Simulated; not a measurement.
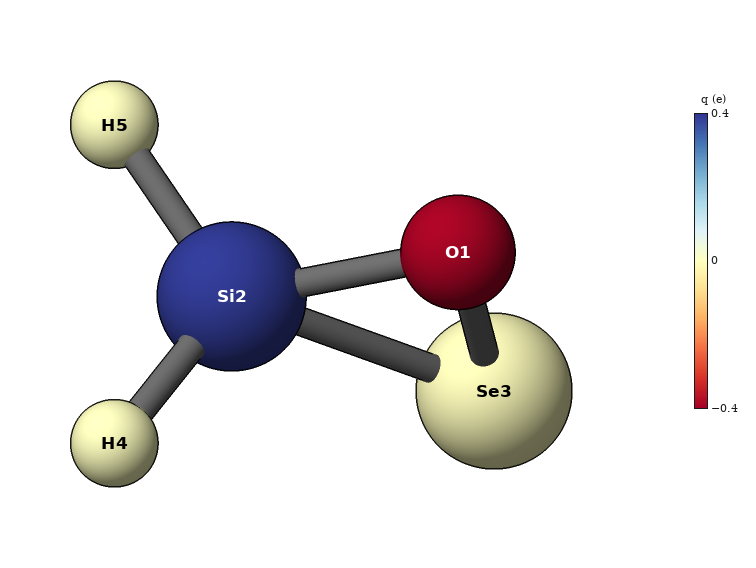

Atoms are coloured by their Mulliken charges. The geometry was computed by an optimisation with PBE0-D4/def2-TZVP. No frequency run is at hand to confirm it as a minimum. Method: RKS PBE0-D4/def2-TZVP.

List the Mulliken charges.

| atom | value (e) |
| --- | --- |
| O1 | −0.39 |
| Si2 | 0.39 |
| Se3 | 0.00 |
| H4 | 0.00 |
| H5 | 0.00 |

Mulliken values depend strongly on the basis set and can even reverse the polarity of a bond.

The PBE0-D4/def2-TZVP relaxation behind this (5 atoms in its input) needed 17 s on 2 threads of Arm Neoverse V1. The host was shared, so the time is rough. The program was a development build.
